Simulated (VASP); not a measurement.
AlNi: geometry relaxation (part 1 of 2)

System: AlNi (Pm-3m, 2 atoms in the cell).
Method: Kohn-Sham DFT of a periodic cell, r2SCAN with rVV10, VASP PAW PBE potentials, recommended, no spin polarisation (VASP 6.6.1).

The structure was built on a prototype by a generator; it need not be a known phase. It belongs to a series of runs on one base structure; here: ladder = r2scan-rvv10.

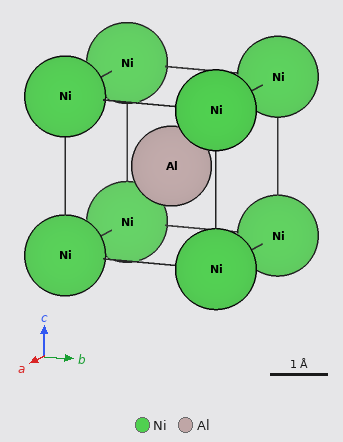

The input geometry (spheres-only view of the cell of the calculation, seen slightly off an axis).

**Key numbers**

| quantity | value |
| --- | --- |
| outcome | converged |
| space group (tolerance 0.01 Å) | Pm-3m (221) |
| electrons treated | 13 |
| free energy | −19.7500 eV |
| Fermi energy | 10.182 eV |
| gap on the k-point mesh | none (metallic) |
| pressure | 0.00 GPa |
| final volume | 23.30 Å³ |
| largest force (length of the vector) at the end | under 0.001 eV/Å |
| final cell | a = 2.856 Å, b = 2.856 Å, c = 2.856 Å, α = 90.00°, β = 90.00°, γ = 90.00° |
| hardware | 1 thread of Intel Xeon (Emerald Rapids), 360 GiB of memory available, shared host |
| wall time | 3 min |
| peak memory | 0.24 GiB |

**Notes**

The run has no spin polarisation, so a magnetic state may lie lower.

**INCAR**
```
  PREC = Accurate
  ENCUT = 600
  EDIFF = 1E-6
  ISMEAR = 1
  SIGMA = 0.1
  LREAL = F
  LASPH = T
  NELM = 120
  ALGO = Normal
  ISIF = 3
  LWAVE = F
  LCHARG = F
  METAGGA = R2SCAN
  LMIXTAU = T
  LUSE_VDW = T
  IVDW_NL = 2
  BPARAM = 11.95
  CPARAM = 0.0093
  IBRION = 2
  NSW = 40
  EDIFFG = -0.005
```

**KPOINTS**
```
regular mesh
0
Gamma
  14 14 14
```

**POSCAR**
```
AlNi
1.0
    2.8600000000      0.0000000000      0.0000000000
    0.0000000000      2.8600000000      0.0000000000
    0.0000000000      0.0000000000      2.8600000000
Ni Al
1 1
Direct
    0.0000000000      0.0000000000      0.0000000000
    0.5000000000      0.5000000000      0.5000000000
```

Launched with:
```bash
cat potpaw_PBE.64/Ni/POTCAR potpaw_PBE.64/Al/POTCAR > POTCAR
mpirun -np 1 vasp_std > vasp.out
```

**OSZICAR**
```
N       E                     dE             d eps       ncg     rms          rms(c)
DAV:   1     0.359766703266E+02    0.35977E+02   -0.65179E+03  2400   0.160E+03
DAV:   2    -0.210826124711E+02   -0.57059E+02   -0.54565E+02  2414   0.229E+02
DAV:   3    -0.225341710565E+02   -0.14516E+01   -0.14398E+01  2866   0.479E+01
DAV:   4    -0.225575002634E+02   -0.23329E-01   -0.23319E-01  2782   0.547E+00
DAV:   5    -0.225582905173E+02   -0.79025E-03   -0.79023E-03  2738   0.103E+00    0.122E+01
DAV:   6    -0.227857933190E+02   -0.22750E+00   -0.57031E+01  2638   0.140E+02    0.156E+01
DAV:   7    -0.197675126584E+02    0.30183E+01   -0.15690E+01  2638   0.791E+01    0.168E+00
DAV:   8    -0.197688008561E+02   -0.12882E-02   -0.63496E-01  2972   0.123E+01    0.165E+00
DAV:   9    -0.197447142799E+02    0.24087E-01   -0.12868E-01  2670   0.659E+00    0.336E-01
DAV:  10    -0.197485434184E+02   -0.38291E-02   -0.12065E-02  2514   0.121E+00    0.295E-01
DAV:  11    -0.197497999406E+02   -0.12565E-02   -0.79967E-03  2828   0.148E+00    0.680E-02
DAV:  12    -0.197497986355E+02    0.13051E-05   -0.12220E-04  2618   0.150E-01    0.389E-02
DAV:  13    -0.197497595195E+02    0.39116E-04   -0.38024E-05  2554   0.821E-02    0.399E-02
DAV:  14    -0.197497859675E+02   -0.26448E-04   -0.77937E-05  2732   0.146E-01    0.800E-03
DAV:  15    -0.197497872007E+02   -0.12333E-05   -0.20097E-06  2236   0.194E-02    0.278E-03
DAV:  16    -0.197497871786E+02    0.22145E-07   -0.11264E-06  1236   0.206E-02
   1 F= -.19749787E+02 E0= -.19749603E+02  d E =-.197498E+02
       N       E                     dE             d eps       ncg     rms          rms(c)
DAV:   1    -0.197611143241E+02   -0.11327E-01   -0.14648E-01  2566   0.740E+00    0.969E-01
DAV:   2    -0.197701140008E+02   -0.89997E-02   -0.36879E-01  2692   0.107E+01    0.113E+00
DAV:   3    -0.197500900365E+02    0.20024E-01   -0.13409E-01  2680   0.664E+00    0.128E-01
DAV:   4    -0.197499010667E+02    0.18897E-03   -0.72669E-04  2410   0.261E-01    0.441E-02
DAV:   5    -0.197498773076E+02    0.23759E-04   -0.13092E-04  3086   0.189E-01    0.777E-03
DAV:   6    -0.197498761327E+02    0.11750E-05   -0.12435E-05  2496   0.397E-02    0.649E-03
DAV:   7    -0.197498760613E+02    0.71324E-07   -0.36831E-06  2388   0.251E-02
   2 F= -.19749876E+02 E0= -.19749691E+02  d E =-.888827E-04
       N       E                     dE             d eps       ncg     rms          rms(c)
DAV:   1    -0.197518734512E+02   -0.19973E-02   -0.24830E-02  2554   0.306E+00    0.397E-01
DAV:   2    -0.197533849479E+02   -0.15115E-02   -0.61833E-02  2678   0.440E+00    0.468E-01
DAV:   3    -0.197500126635E+02    0.33723E-02   -0.22971E-02  2684   0.272E+00    0.564E-02
DAV:   4    -0.197499748520E+02    0.37812E-04   -0.11869E-04  2420   0.115E-01    0.134E-02
DAV:   5    -0.197499736869E+02    0.11652E-05   -0.16082E-05  2860   0.686E-02    0.327E-03
DAV:   6    -0.197499747051E+02   -0.10183E-05   -0.26937E-06  2446   0.256E-02    0.249E-03
DAV:   7    -0.197499761960E+02   -0.14909E-05   -0.82922E-07  1206   0.106E-02    0.108E-03
DAV:   8    -0.197499757975E+02    0.39848E-06   -0.12141E-07  1206   0.550E-03
   3 F= -.19749976E+02 E0= -.19749791E+02  d E =-.188619E-03
```

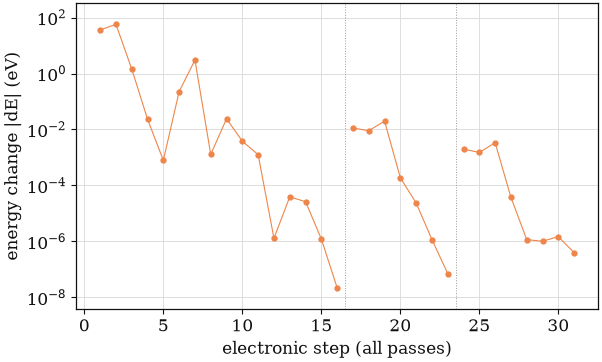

Convergence of the self-consistent field: energy change |dE| against the electronic step. Each stretch between dotted lines is the SCF of one geometry step of a relaxation. The 3 ionic steps take 7 to 16 electronic steps each. The density is held fixed in the first few steps, and dE rises again when its update begins.

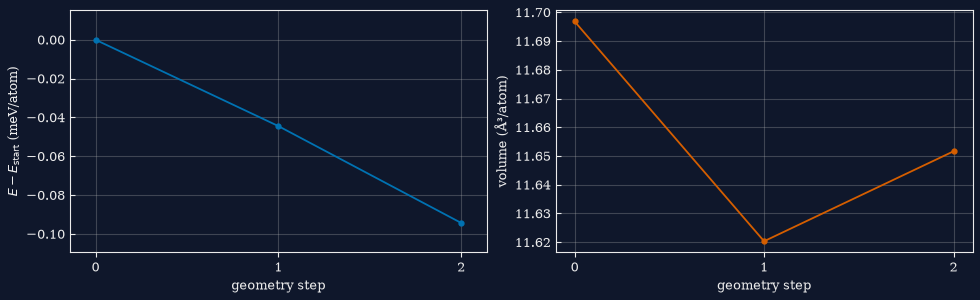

Progress of the relaxation, step by step (steps are counted from 0). The energy falls by 0.1 meV per atom in 2 geometry steps. All forces vanish by symmetry, so only the cell relaxes. No atom moves by more than 0.005 Å relative to the cell. Cell: a = b = c 2.860 → 2.856 Å (−0.1 %). Volume −0.4 %. The space group stays Pm-3m (No. 221).

**Parts of OUTCAR**
```
PREC = Accurate
   ENCUT = 600
   EDIFF = 1E-6
   ISMEAR = 1
   LREAL = F
   LASPH = T
   NELM = 120
   ISIF = 3
   METAGGA = R2SCAN
   IVDW_NL = 2
   BPARAM = 11.95
   IBRION = 2
   NSW = 40
   EDIFFG = -0.005

 ion  position               nearest neighbor table
   1  0.000  0.000  0.000-   2 2.48   2 2.48   2 2.48   2 2.48   2 2.48   2 2.48   2 2.48   2 2.48

   2  0.500  0.500  0.500-   1 2.48   1 2.48   1 2.48   1 2.48   1 2.48   1 2.48   1 2.48   1 2.48

  LATTYP: Found a simple cubic cell.
 ALAT       =     2.8600000000

  Lattice vectors:

 A1 = (   2.8600000000,   0.0000000000,   0.0000000000)
 A2 = (   0.0000000000,   2.8600000000,   0.0000000000)
 A3 = (   0.0000000000,   0.0000000000,   2.8600000000)

Analysis of symmetry for initial positions (statically):
=====================================================================
 Subroutine PRICEL returns:
 Original cell was already a primitive cell.

 Routine SETGRP: Setting up the symmetry group for a
 simple cubic supercell.

 Subroutine GETGRP returns: Found 48 space group operations
 (whereof 48 operations were pure point group operations)
 out of a pool of 48 trial point group operations.

The static configuration has the point symmetry O_h .

Analysis of symmetry for dynamics (positions and initial velocities):
=====================================================================
 Subroutine PRICEL returns:
 Original cell was already a primitive cell.

 Routine SETGRP: Setting up the symmetry group for a
 simple cubic supercell.

 Subroutine GETGRP returns: Found 48 space group operations
 (whereof 48 operations were pure point group operations)
 out of a pool of 48 trial point group operations.

The dynamic configuration has the point symmetry O_h .

 Subroutine INISYM returns: Found 48 space group operations
 (whereof 48 operations are pure point group operations),
 and found     1 'primitive' translations

----------------------------------------------------------------------------------------

                                     Primitive cell

  volume of cell :      23.3937

  direct lattice vectors                    reciprocal lattice vectors
     2.860000000  0.000000000  0.000000000     0.349650350  0.000000000  0.000000000
     0.000000000  2.860000000  0.000000000     0.000000000  0.349650350  0.000000000
     0.000000000  0.000000000  2.860000000     0.000000000  0.000000000  0.349650350

  length of vectors
     2.860000000  2.860000000  2.860000000     0.349650350  0.349650350  0.349650350

  position of ions in fractional coordinates (direct lattice)
     0.000000000  0.000000000  0.000000000
     0.500000000  0.500000000  0.500000000

  ion indices of the primitive-cell ions
   primitive index   ion index
                 1           1
                 2           2

----------------------------------------------------------------------------------------

 KPOINTS: regular mesh

Automatic generation of k-mesh.
 Grid dimensions read from file:
 generate k-points for:   14   14   14

 Generating k-lattice:

  Cartesian coordinates                     Fractional coordinates (reciprocal lattice)
     0.024975025  0.000000000  0.000000000     0.071428571  0.000000000  0.000000000
     0.000000000  0.024975025  0.000000000     0.000000000  0.071428571  0.000000000
     0.000000000  0.000000000  0.024975025     0.000000000  0.000000000  0.071428571

  Length of vectors
     0.024975025  0.024975025  0.024975025

  Shift w.r.t. Gamma in fractional coordinates (k-lattice)
     0.000000000  0.000000000  0.000000000

 Subroutine IBZKPT returns following result:
 ===========================================

 Found    120 irreducible k-points:

 Following reciprocal coordinates:
            Coordinates               Weight
  0.000000  0.000000  0.000000      1.000000
  0.071429  0.000000  0.000000      6.000000
  0.142857  0.000000  0.000000      6.000000
  0.214286  0.000000  0.000000      6.000000
  0.285714  0.000000  0.000000      6.000000
  0.357143  0.000000  0.000000      6.000000
  0.428571  0.000000  0.000000      6.000000
  0.500000  0.000000  0.000000      3.000000
  0.071429  0.071429  0.000000     12.000000
  0.142857  0.071429  0.000000     24.000000
  0.214286  0.071429  0.000000     24.000000
  0.285714  0.071429  0.000000     24.000000
  0.357143  0.071429  0.000000     24.000000
  0.428571  0.071429  0.000000     24.000000
  0.500000  0.071429  0.000000     12.000000
  0.142857  0.142857  0.000000     12.000000
  0.214286  0.142857  0.000000     24.000000
  0.285714  0.142857  0.000000     24.000000
  0.357143  0.142857  0.000000     24.000000
  0.428571  0.142857  0.000000     24.000000
  0.500000  0.142857  0.000000     12.000000
  0.214286  0.214286  0.000000     12.000000
  0.285714  0.214286  0.000000     24.000000
  0.357143  0.214286  0.000000     24.000000
 [... further k-points ...]
```
